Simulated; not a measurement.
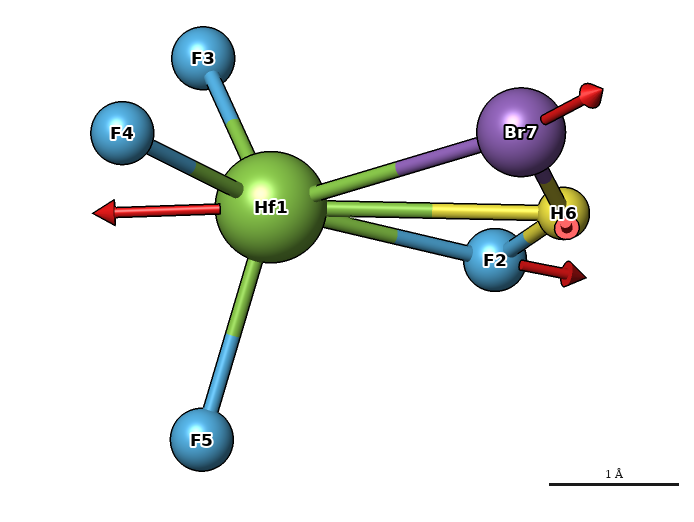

Arrows show the forces on the atoms, 0.3 Å of arrow for 1 eV/Å; forces under a tenth of the largest aren't drawn. The species is neutral and a spin singlet. Level of theory: PBE0-D4/def2-SVP.

**On which atom is the force largest, and how large is it?**

On Hf1: 3.37 eV/Å.

**Along which bond is the force strongest?**

Hf1–Br7, now 2.500 Å: the forces push its atoms apart, so a first step downhill lengthens it.

List the force components in the frame of the picture (x right, y up, z towards the viewer), in eV/Å.

| atom | Fx | Fy | Fz |
| --- | --- | --- | --- |
| Hf1 | −3.36 | −0.12 | −0.31 |
| F2 | 1.73 | −0.34 | −0.81 |
| F3 | 0.00 | 0.00 | 0.00 |
| F4 | 0.00 | 0.00 | 0.00 |
| F5 | 0.00 | 0.00 | 0.00 |
| H6 | 0.09 | −0.36 | −0.87 |
| Br7 | 1.54 | 0.81 | 2.00 |

Time and hardware: the PBE0-D4/def2-SVP run behind this (7 atoms in its input) needed 50 s on 8 threads of Arm Neoverse V1. The host was shared, so the time is rough. The program was a development build.
